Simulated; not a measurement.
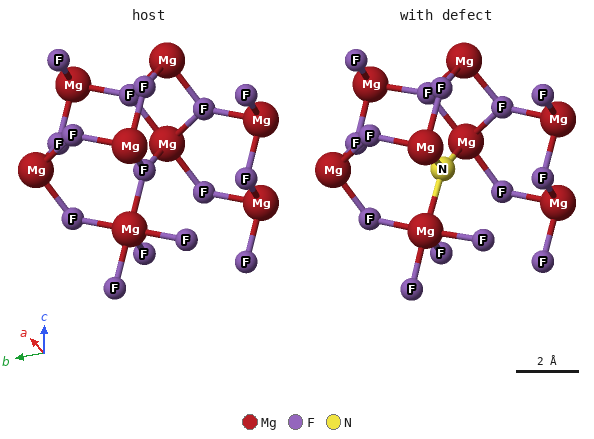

Left: perfect MgF2. Right: the same region with one point defect, after relaxing the atoms in a supercell of 72 sites. The picture is a ball-and-stick view of the atoms within 4.6 Å of one point, in a slice 4.2 Å thick across the line of sight, seen from a free direction.

Computed with DFT, PBEsol, PAW, plane waves. (plane-wave cutoff 420 eV; k-point mesh 1 × 1 × 1; mesh shifted by (0.25, 0.25, 0.25); collinear spin) Fermi-Dirac smearing of 0.01 eV. The axes drawn are those of the host's conventional cell.

> Which defect is it?

A fluorine atom is replaced by nitrogen.

The charge state of the cell is 0.

> What does the relaxation do around it?

In the host the F atom has 3 Mg at 1.99 to 2.00 Å; the N atom ends with 3 Mg at 2.03 to 2.16 Å. Of the host's atoms, a magnesium atom moves furthest from its site, by 0.16 Å. The N atom itself moves 0.11 Å from where it was put. The cell's net moment is 2.00 μB.

Timing: the PBEsol relaxation behind this (72 atoms in its input) took 6.1 s on one NVIDIA GB200 GPU, with 8 threads of Arm Neoverse V2. The machine was shared, so the time is rough. The program was a development build.
